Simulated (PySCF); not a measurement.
# One shape, several levels: C2H9B2P (SMILES CBB(C)P)

Wanted: a comparison of 6 runs (HF/STO-3G, B3LYP/pcseg-1, CAM-B3LYP/6-31G**, PBE0/def2-SVP, r2SCAN/6-311+G**, SVWN5/def2-TZVP) of C2H9B2P. The job is set up through a Python script.

The calculation is run with PySCF 2.14.0.

## 1. The molecule

C2H9B2P has 14 atoms, charge 0, and is taken as a singlet. SMILES: `CBB(C)P`. The shape is that of a GFN2-xTB optimisation. This is one conformer, not always the lowest.

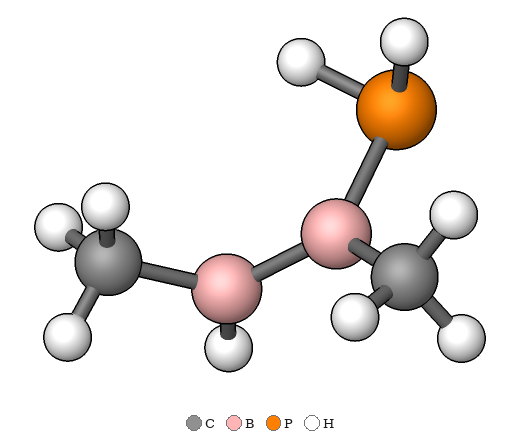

Viewed from a chosen angle; carbon grey, boron pink, phosphorus orange, hydrogen white.

## 2. Energy and gradient at HF/STO-3G (run 1)

run.py reads:

```python
# CBB(C)P
import pyscf.grad
from pyscf import gto

system = gto.M(
    atom='''
C     -3.260571    -1.863024     1.479202
B     -1.471889    -1.464802    -0.887415
B      0.950646     0.435091    -0.843763
C      3.730981    -0.236027     0.041687
P      0.531637     3.765619    -2.178911
H     -2.708488    -0.840777     3.173871
H     -3.344683    -3.865605     1.953013
H     -5.192382    -1.320125     1.020584
H     -2.110276    -2.556516    -2.720676
H      4.854971     1.387626     0.624479
H      3.787786    -1.630286     1.552278
H      4.713147    -1.083663    -1.562350
H      1.491825     5.089070    -0.129408
H     -1.972723     4.183419    -1.522609
''',
    max_memory=1860,
    verbose=3,
    basis='sto-3g',
    unit='bohr',
)

mf = system.RHF()
mf.conv_tol = 1e-10
mf.kernel()
if not mf.converged:
    mf = mf.newton().run(mf.mo_coeff, mf.mo_occ)

e_final = mf.e_tot
print('E(%s) = %.9f' % ('HF', e_final))
grad = mf.Gradients().kernel()
dip = mf.dip_moment()
pop, q = mf.mulliken_pop()
```

Run with:

```sh
OMP_NUM_THREADS=1 python run.py
```

Log:

```text
converged SCF energy = -465.711669364266
E(HF) = -465.711669364
--------------- RHF gradients ---------------
         x                y                z
0 C     0.0020401792     0.0003104097    -0.0045724278
1 B     0.0154123481     0.0149629055     0.0038597811
2 B    -0.0114246437    -0.0250814870     0.0051524431
3 C    -0.0034690534     0.0075005189    -0.0016742757
4 P     0.0063877878     0.0035276865    -0.0098549217
5 H     0.0002814599     0.0014480438     0.0028619985
6 H    -0.0016134673    -0.0023577880     0.0010415307
7 H    -0.0027589873    -0.0004882529     0.0009085861
8 H    -0.0063087657    -0.0054716462    -0.0059737562
9 H     0.0041949405     0.0027838344     0.0008978684
10 H     0.0002926303    -0.0024448684     0.0016375471
11 H     0.0018020702    -0.0009807356    -0.0015477907
12 H     0.0002530306     0.0041666922     0.0048351540
13 H    -0.0050895291     0.0021246874     0.0024282630
----------------------------------------------
Dipole moment(X, Y, Z, Debye): -0.00632, -0.17887,  0.62229
 ** Mulliken pop  **
pop of  0 C 1s            1.99189
pop of  0 C 2s            1.20202
pop of  0 C 2px           1.03826
pop of  0 C 2py           1.00633
pop of  0 C 2pz           1.05409
pop of  1 B 1s            1.99065
pop of  1 B 2s            0.99219
pop of  1 B 2px           0.65151
pop of  1 B 2py           0.39943
pop of  1 B 2pz           0.77667
pop of  2 B 1s            1.99057
pop of  2 B 2s            1.03627
pop of  2 B 2px           0.81888
pop of  2 B 2py           0.84122
pop of  2 B 2pz           0.21940
pop of  3 C 1s            1.99189
pop of  3 C 2s            1.20248
pop of  3 C 2px           1.07670
pop of  3 C 2py           1.01035
pop of  3 C 2pz           1.00813
pop of  4 P 1s            1.99980
pop of  4 P 2s            1.99324
pop of  4 P 3s            1.66861
pop of  4 P 2px           1.97316
pop of  4 P 2py           1.97462
pop of  4 P 2pz           1.98209
pop of  4 P 3px           0.87138
pop of  4 P 3py           0.95562
pop of  4 P 3pz           1.30720
pop of  5 H 1s            0.95518
pop of  6 H 1s            0.93902
pop of  7 H 1s            0.93957
pop of  8 H 1s            1.07586
pop of  9 H 1s            0.94894
pop of  10 H 1s           0.94711
pop of  11 H 1s           0.93781
pop of  12 H 1s           1.11102
pop of  13 H 1s           1.12086
 ** Mulliken atomic charges  **
charge of    0C =     -0.29258
charge of    1B =      0.18955
charge of    2B =      0.09366
charge of    3C =     -0.28955
charge of    4P =      0.27430
charge of    5H =      0.04482
charge of    6H =      0.06098
charge of    7H =      0.06043
charge of    8H =     -0.07586
charge of    9H =      0.05106
charge of   10H =      0.05289
charge of   11H =      0.06219
charge of   12H =     -0.11102
charge of   13H =     -0.12086
```

Run time: 9 s. Hardware: 1 thread of AMD EPYC (Zen 3), shared host; peak memory 0.12 GiB.

## 3. Energy and gradient at B3LYP/pcseg-1 (run 2)

mol.xyz reads:

```xyz
14

C     -1.725420    -0.985870     0.782760
B     -0.778890    -0.775140    -0.469600
B      0.503060     0.230240    -0.446500
C      1.974350    -0.124900     0.022060
P      0.281330     1.992680    -1.153030
H     -1.433270    -0.444920     1.679540
H     -1.769930    -2.045590     1.033490
H     -2.747690    -0.698580     0.540070
H     -1.116710    -1.352850    -1.439720
H      2.569140     0.734300     0.330460
H      2.004410    -0.862710     0.821430
H      2.494090    -0.573450    -0.826760
H      0.789440     2.693020    -0.068480
H     -1.043920     2.213770    -0.805730
```

input.py reads:

```python
import pyscf.grad
from pyscf import gto, dft

molecule = gto.M(
    atom='mol.xyz',
    basis='pcseg-1',
    spin=0,
    verbose=4,
    max_memory=1860,
)

calc0 = dft.RKS(molecule)
calc0.xc = 'b3lyp'
calc0.conv_tol = 1e-10
calc0.grids.level = 5
calc0.kernel()
if not calc0.converged:
    calc0 = calc0.newton().run(calc0.mo_coeff, calc0.mo_occ)

e_tot = calc0.e_tot
print('Final energy', e_tot)
grad = calc0.Gradients().kernel()
dip = calc0.dip_moment()
pop, q = calc0.mulliken_pop()
```

Run with:

```sh
OMP_NUM_THREADS=1 python input.py
```

Log:

```text
PySCF version 2.14.0

[... 82 lines left out ...]
converged SCF energy = -472.653329729051
Final energy -472.6533297290514
[... 12 lines left out ...]
Dipole moment(X, Y, Z, Debye): -0.01038, -0.45662,  1.13412
[... 134 lines left out ...]
charge of   13H =     -0.00172
```

Run time: 2.6 min. Hardware: 1 thread of AMD EPYC (Zen 3), shared host; peak memory 1.3 GiB.

Runs 3 to 4 aren't shown in full; the table further down has their settings and results.

## 4. Energy and forces at r2SCAN/6-311+G(d,p) (run 5)

run.py reads:

```python
# CBB(C)P
from pyscf import gto, dft

system = gto.M(
    atom='''
C       -1.725420      -0.985870       0.782760
B       -0.778890      -0.775140      -0.469600
B        0.503060       0.230240      -0.446500
C        1.974350      -0.124900       0.022060
P        0.281330       1.992680      -1.153030
H       -1.433270      -0.444920       1.679540
H       -1.769930      -2.045590       1.033490
H       -2.747690      -0.698580       0.540070
H       -1.116710      -1.352850      -1.439720
H        2.569140       0.734300       0.330460
H        2.004410      -0.862710       0.821430
H        2.494090      -0.573450      -0.826760
H        0.789440       2.693020      -0.068480
H       -1.043920       2.213770      -0.805730
''',
    verbose=4,
    charge=0,
    max_memory=1860,
    basis='6-311+g**',
)

mf = dft.RKS(system)
mf.xc = 'r2scan'
mf.grids.level = 5
mf.conv_tol = 1e-10
mf.kernel()
if not mf.converged:
    mf = mf.newton().run(mf.mo_coeff, mf.mo_occ)

e_final = mf.e_tot
print('E(%s) = %.9f' % ('R2SCAN', e_final))
grad = mf.nuc_grad_method().kernel()
dip = mf.dip_moment()
pop, q = mf.mulliken_pop()
```

Run with:

```sh
OMP_NUM_THREADS=1 python run.py
```

Log:

```text
PySCF version 2.14.0

[... 87 lines left out ...]
converged SCF energy = -472.580041244847
[... 13 lines left out ...]
Dipole moment(X, Y, Z, Debye): -0.01524, -0.43500,  1.16312
[... 187 lines left out ...]
charge of   13H =      0.02161
```

It took 6.5 min on 1 thread of AMD EPYC (Zen 3), shared host; peak memory 2.3 GiB.

## 5. Energy and gradient at SVWN5/def2-TZVP (run 6)

input.xyz reads:

```xyz
14

C     -1.725420    -0.985870     0.782760
B     -0.778890    -0.775140    -0.469600
B      0.503060     0.230240    -0.446500
C      1.974350    -0.124900     0.022060
P      0.281330     1.992680    -1.153030
H     -1.433270    -0.444920     1.679540
H     -1.769930    -2.045590     1.033490
H     -2.747690    -0.698580     0.540070
H     -1.116710    -1.352850    -1.439720
H      2.569140     0.734300     0.330460
H      2.004410    -0.862710     0.821430
H      2.494090    -0.573450    -0.826760
H      0.789440     2.693020    -0.068480
H     -1.043920     2.213770    -0.805730
```

run.py reads:

```python
# CBB(C)P
import pyscf.grad
from pyscf import gto, dft

mol = gto.M(
    atom='input.xyz',
    max_memory=1860,
    spin=0,
    basis='def2-tzvp',
    verbose=3,
)

mf = dft.RKS(mol, xc='svwn')
mf.conv_tol = 1e-10
mf.grids.level = 5
mf.kernel()
if not mf.converged:
    mf = mf.newton().run(mf.mo_coeff, mf.mo_occ)

etot = mf.e_tot
print('E(%s) = %.9f' % ('SVWN5', etot))
grad = mf.Gradients().kernel()
mf.analyze()
```

Run with:

```sh
OMP_NUM_THREADS=1 python run.py
```

Log:

```text
converged SCF energy = -470.089802105527
[... 24 lines left out ...]
MO #15  energy= -0.377060861070551 occ= 2
[... 24 lines left out ...]
MO #40  energy= 0.151363732929717  occ= 0
[... 24 lines left out ...]
MO #65  energy= 0.43809971917625   occ= 0
[... 24 lines left out ...]
MO #90  energy= 0.959301540303662  occ= 0
[... 24 lines left out ...]
MO #115 energy= 1.50632274212217   occ= 0
[... 24 lines left out ...]
MO #140 energy= 2.02598991635565   occ= 0
[... 24 lines left out ...]
MO #165 energy= 2.54031617787032   occ= 0
[... 24 lines left out ...]
MO #190 energy= 3.48593269141792   occ= 0
[... 24 lines left out ...]
MO #215 energy= 22.258166806905    occ= 0
[... 15 lines left out ...]
Dipole moment(X, Y, Z, Debye):  0.05044, -0.33835,  1.08769
```

It took 12 min on 1 thread of AMD EPYC (Zen 3), shared host; peak memory 0.81 GiB.

## 6. The series

```tsv
run	level	integration grid	energy (Eh)	dipole moment (D)	HOMO energy (eV)	LUMO energy (eV)	wall time
1	HF/STO-3G	–	-465.711669	0.65	-7.25	6.67	9 s
2	B3LYP/pcseg-1	5	-472.653330	1.22	-6.89	-1.42	2.6 min
3	CAM-B3LYP/6-31G** (spherical functions)	5	-472.554203	1.44	-8.17	0.22	4.9 min
4	PBE0/def2-SVP	5	-472.148568	1.28	-7.01	-1.15	2.1 min
5	r2SCAN/6-311+G**	5	-472.580041	1.24	-6.20	-1.90	6.5 min
6	SVWN5/def2-TZVP	5	-470.089802	1.14	-6.06	-2.42	12 min
```

## 7. Results

| quantity | value |
| --- | --- |
| run 6: total energy | -470.08980 Eh |
| run 6: dipole moment | 1.14 D |
| run 6: HOMO energy | -6.06 eV |
| run 6: LUMO energy | -2.42 eV |
| run 6: HOMO–LUMO gap | 3.63 eV |
| run 6: largest force on an atom | 1.162 eV/Å |

What this shows: The dipole moment runs from 0.65 D (HF/STO-3G) to 1.44 D (CAM-B3LYP/6-31G**). The two ends differ in method and basis. The HOMO–LUMO gap runs from 3.63 eV (SVWN5/def2-TZVP) to 13.92 eV (HF/STO-3G). Totals of different functionals can't be ranked against each other. In run 1 the basis is minimal, so dipoles, gaps and forces are rough. All runs together took 28 min, the longest 12 min.
